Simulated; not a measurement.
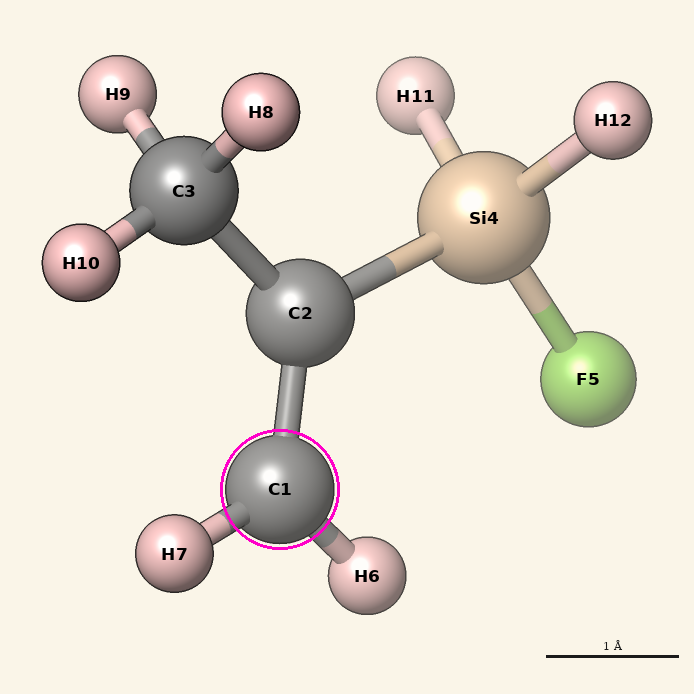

Orthographic view. Atoms fade into the background with distance from the viewer. The computed structure is the end point of a PBE-D4/def2-SVP optimisation. No frequency run is at hand to confirm it as a minimum.

### Which atoms are bonded to the circled atom?

The circled atom is C1; it is bonded to C2, H6, H7.

### What is the shortest path along bonds from the circled atom to H9?

C1–C2–C3–H9, 3 bonds; through space the two are 3.26 Å apart.

### Which two atoms are farthest apart in space?

F5 and H10, 5.04 Å.

Timing: the run behind this (12 atoms in its input) took 8.5 s (wall time) on 4 threads of Arm Neoverse V2. The host was shared with other jobs. The program was a development build.
